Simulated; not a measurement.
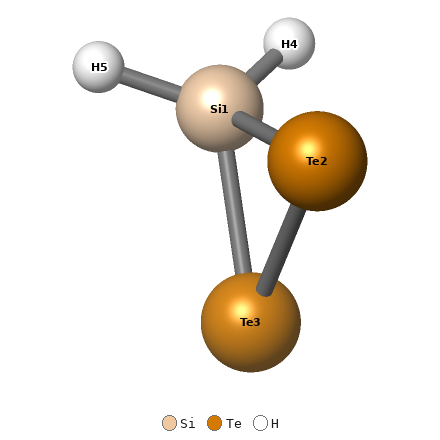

The system is H₂SiTe₂ (SMILES [SiH2]1[Te][Te]1) with the probe H2O; the picture shows it without the atoms that are moved over the map. The probe is moved over a plane parallel to the molecule's main plane, 3.34 Å above it. The first coordinate is: x of the probe's H atom; the second: y of the probe's H atom. Nothing is relaxed (molecule and probe rigid, the probe upright with H nearest the plane). Grid: 9 × 11 points. Points are written as (first, second). Energies are in kJ/mol, from molecule and probe far apart, each relaxed in its own basis (no counterpoise correction). Computed with RKS B3LYP-D4/def2-SVPD.

Range: x of the probe's H atom from −2.72 to 2.72 Å; y of the probe's H atom from −3.40 to 3.40 Å.

> Predict the map.

The lowest grid point is at (−1.36 Å, 0.68 Å), −12.0 kJ/mol from molecule and probe far apart, each relaxed in its own basis (no counterpoise correction). There is a further well near (1.36 Å, 0.68 Å) (1.1 kJ/mol above the lowest at that grid point). The highest grid point, (2.72 Å, −3.40 Å), lies 12.3 kJ/mol above the lowest. On the interpolated surface the easiest way out of the lowest well to the well at about (1.11 Å, 0.72 Å) passes a barrier of about 1.3 kJ/mol. Fitted over the points near the minimum, the curvatures are about 0.043 and 0.065 eV/Å² along the soft and the stiff direction.

```
y of the probe's H atom ↓, x of the probe's H atom →  −2.72  −2.04  −1.36  −0.68   0.00   0.68   1.36  2.04  2.72
                                                3.40   −1.7   −2.1   −2.2   −2.2   −2.0   −1.8   −1.5  −1.0  −0.4
                                                2.72   −3.3   −4.1   −4.5   −4.4   −4.1   −3.9   −3.5  −2.7  −1.6
                                                2.04   −5.3   −6.8   −7.6   −7.4   −7.1   −6.9   −6.5  −5.3  −3.3
                                                1.36   −7.3   −9.6  −10.7  −10.3   −9.7   −9.7   −9.5  −7.9  −5.2
                                                0.68   −8.1  −10.8  −12.0  −11.5  −10.7  −10.9  −10.9  −9.2  −6.1
                                                0.00   −7.2   −9.6  −10.7  −10.1   −9.4   −9.6   −9.7  −8.3  −5.4
                                               −0.68   −5.2   −6.9   −7.7   −7.3   −6.8   −7.0   −7.0  −5.8  −3.7
                                               −1.36   −3.0   −4.2   −4.8   −4.7   −4.5   −4.5   −4.3  −3.3  −1.9
                                               −2.04   −1.4   −2.2   −2.9   −3.1   −3.2   −2.9   −2.5  −1.6  −0.7
                                               −2.72   −0.4   −0.9   −1.6   −2.2   −2.5   −2.1   −1.4  −0.6   0.0
                                               −3.40    0.2   −0.1   −0.7   −1.2   −1.5   −1.2   −0.6   0.0   0.4
```

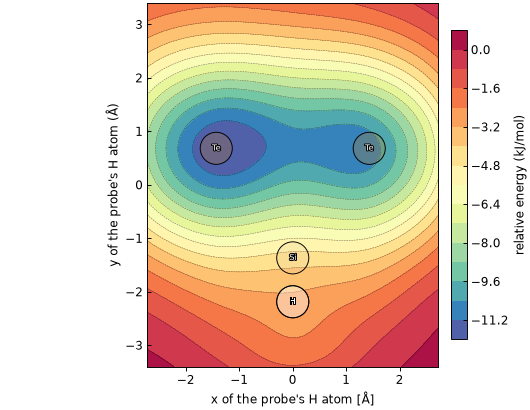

Drawn: filled contours, labelled circles for the molecule's atoms, projected on the plane. Between grid points the surface is interpolated.

Time for the 99 points that were run: 10 min on 1 thread of AMD EPYC 9R45 96-Core Processor (Zen 5) (shared host).
